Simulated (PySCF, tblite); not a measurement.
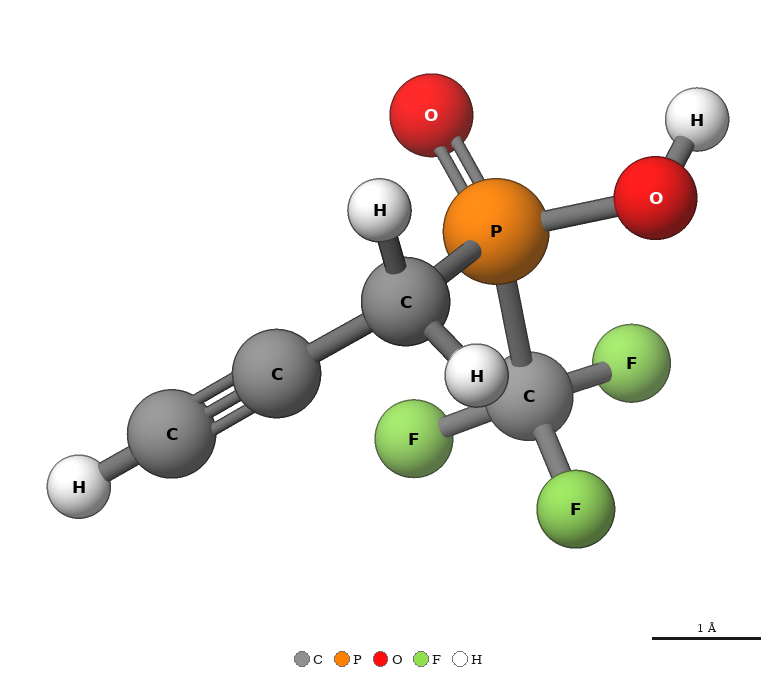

The picture shows a molecular structure as a ball-and-stick model. Double and triple bonds are drawn as two and three sticks.

Computed geometry: GFN2-xTB optimisation. A GFN2-xTB frequency run at this geometry shows a minimum.

What is the molecular formula?

C₄H₄F₃O₂P, 14 atoms: 4 carbon, 4 hydrogen, 3 fluorine, 2 oxygen and 1 phosphorus.

Count the bonded pairs by element.

3 C–F, 3 C–H, 2 C–C, 2 C–P, 2 O–P, 1 O–H.

The parts below concern this one geometry. Atoms keep their numbers from picture to picture.

**Geometry**

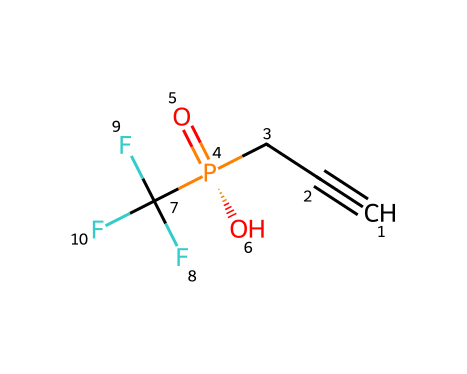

A structural formula, with wedges where it has stereocentres; small numbers name the atoms. The configuration is that of a computed structure (GFN2-xTB).

Give the R/S and E/Z labels.

P4: R.

**NMR shielding**

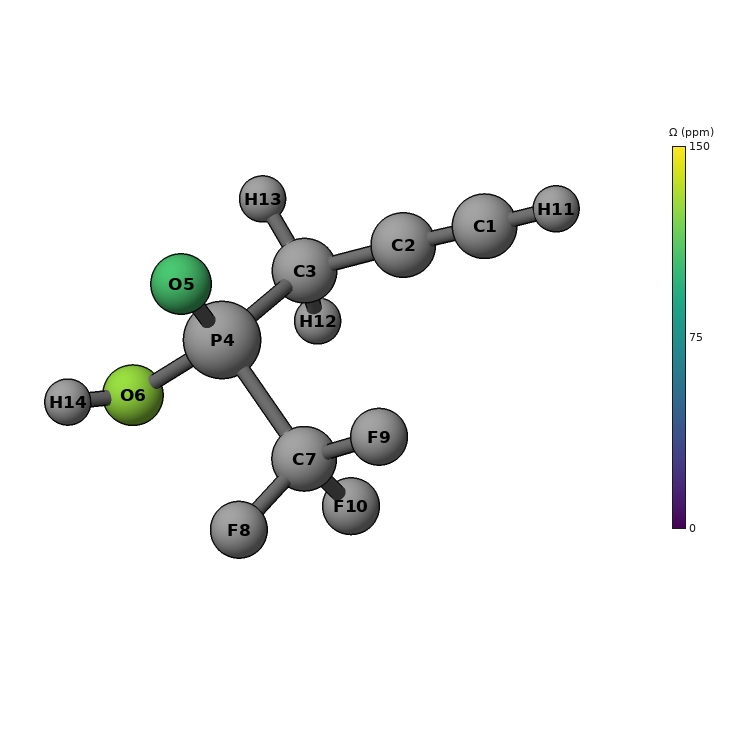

The O atoms are coloured by the span of their shielding tensor. A GFN2-xTB frequency run at this geometry shows a minimum. Properties computed with GIAO PBE0/pcSseg-1 NMR shielding, non-relativistic, gas phase (PySCF 2.14.0). Principal shieldings σ11 ≤ σ22 ≤ σ33, span Ω = σ33 − σ11, skew κ = 3(σiso − σ22)/Ω.

Which O atom has the most anisotropic shielding?

O6, with a span of 126 ppm.

Give the shielding tensors of the O atoms.

```csv
atom,σ11,σ22,σ33,σiso,Ω,κ
O5,151.1,175.1,257.4,194.5,106.3,0.55
O6,171.1,221.3,297.6,230.0,126.5,0.21
```

Shieldings and span in ppm.

**Dipole moment**

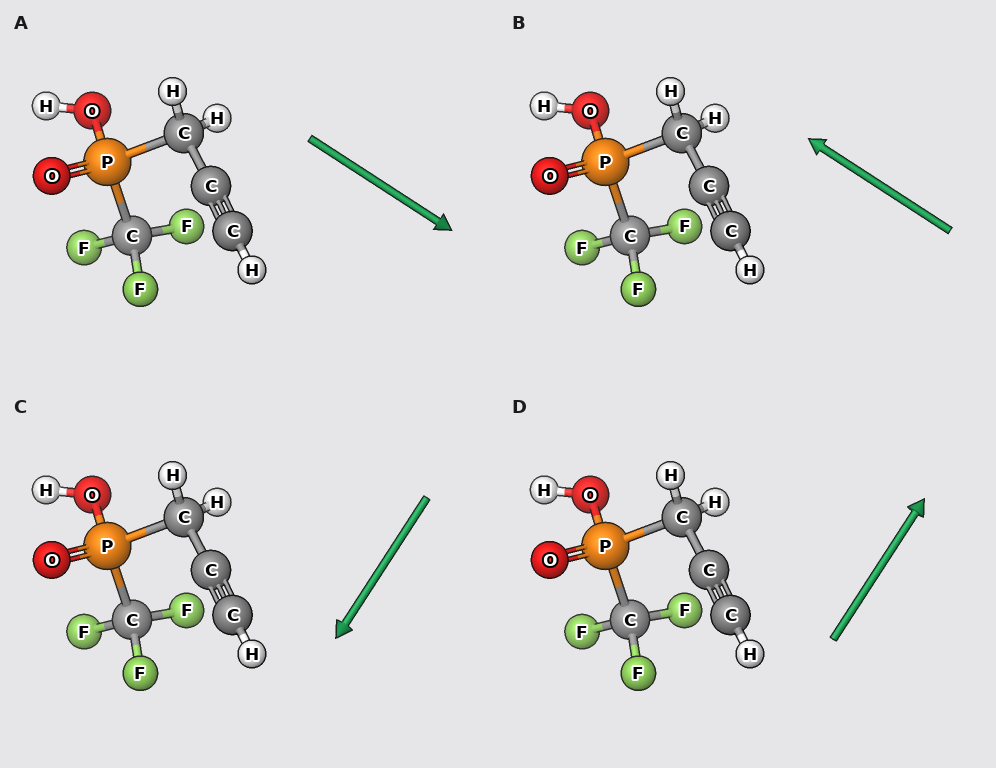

The same molecule four times, each with an arrow. A GFN2-xTB frequency run at this geometry shows a minimum. Method: PBE0/pcSseg-1, gas phase (PySCF 2.14.0).

Which arrow points along the dipole moment, from the negative to the positive end?

D. The dipole moment is 2.60 D.

**Bond orders**

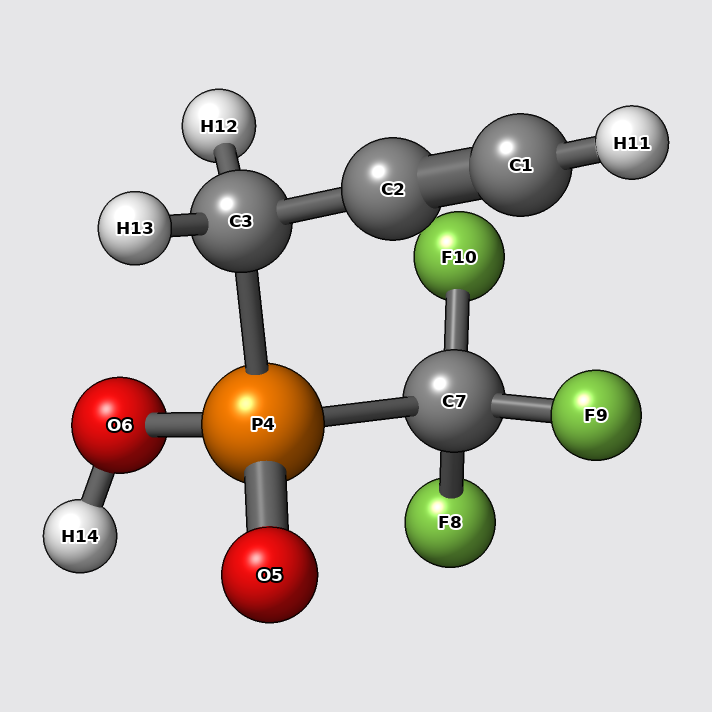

The thickness of each stick grows with its Mayer bond order. A GFN2-xTB frequency run at this geometry shows a minimum. Computed with PBE0/pcSseg-1 (PySCF 2.14.0).

List the Mayer bond orders of C1–C2, C1–H11, C2–C3, C3–P4, C3–H12, C3–H13, P4–O5, P4–O6, P4–C7, O6–H14, C7–F8, C7–F9, C7–F10.

```tsv
bond	Mayer order	length (Å)
C1–C2	2.56	1.196
C1–H11	1.15	1.049
C2–C3	1.05	1.446
C3–P4	0.92	1.829
C3–H12	0.89	1.092
C3–H13	0.90	1.093
P4–O5	1.95	1.458
P4–O6	1.03	1.599
P4–C7	0.77	1.894
O6–H14	0.92	0.962
C7–F8	0.97	1.341
C7–F9	1.01	1.330
C7–F10	0.97	1.337
```

**Quadrupole coupling**

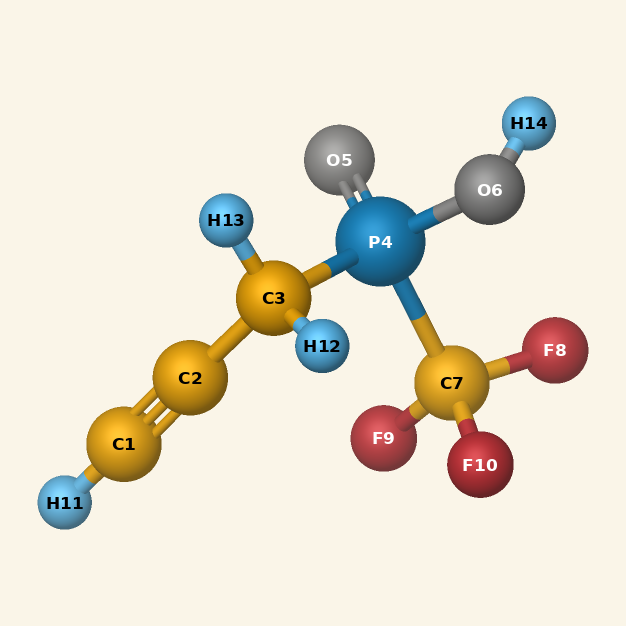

A GFN2-xTB frequency run at this geometry shows a minimum. Electric field gradients from the ground-state density, PBE0/pcSseg-1 (PySCF 2.14.0), non-relativistic apart from any core potentials.

Give the largest field-gradient component, the quadrupole coupling constant and the asymmetry for 17O at O5 (Q = −25.6 mb), 17O at O6 (Q = −25.6 mb), 2H at H11 (Q = 2.86 mb), 2H at H12 (Q = 2.86 mb).

| atom | V_zz (a.u.) | e²qQ/h (MHz) | η |
| --- | --- | --- | --- |
| O5 | 0.752 | −4.52 | 0.11 |
| O6 | 1.528 | −9.19 | 0.71 |
| H11 | 0.395 | 0.265 | 0.00 |
| H12 | 0.300 | 0.202 | 0.02 |

The geometry is semi-empirical. Around P such bond lengths and angles can be off by a tenth of an ångström or more and by several degrees, and values that hang on the shape move with them.

Wall-clock times with 14 atoms in the input: PBE0/pcSseg-1 NMR shielding in PySCF, 39 s, on one thread of Arm Neoverse V1. The hosts were shared with other jobs.
